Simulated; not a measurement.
# PtTe₂: electron bands

Two layers of PtTe₂, a = 3.977 Å in the plane. The bands below were calculated with the PBE functional (a plane-wave cutoff of 420 eV and 6 × 6 × 1 k-points). Dots are the computed points. Zero is the top of the valence band.

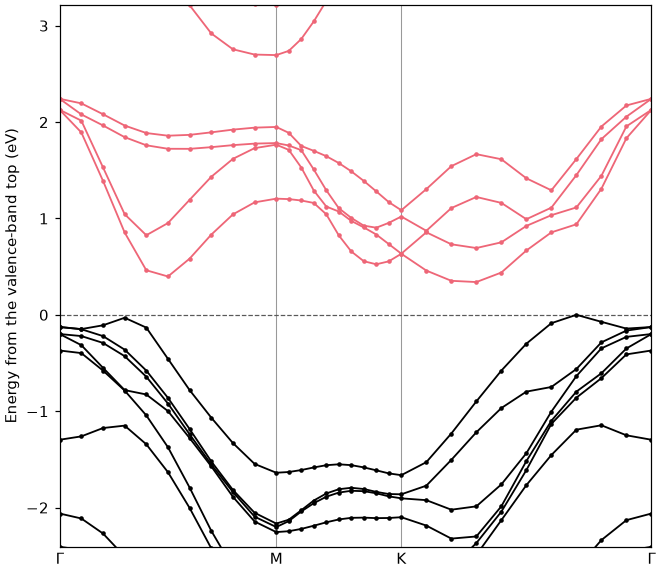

On the lines shown, the highest filled state is between Γ and K (about 30 % of the way from Γ), the lowest empty one between K and Γ (about 30 % of the way from K). The gap between them is 0.34 eV and indirect; the smallest vertical gap is 0.60 eV, between Γ and M (about 40 % of the way from Γ). Spin–orbit coupling is left out.

Measured cost: 36 s on 4 threads of Arm Neoverse N1, shared host (SCF and bands, PBE, Te2Pt, 6 atoms, k-mesh 6×6×1, cutoff 420 eV).
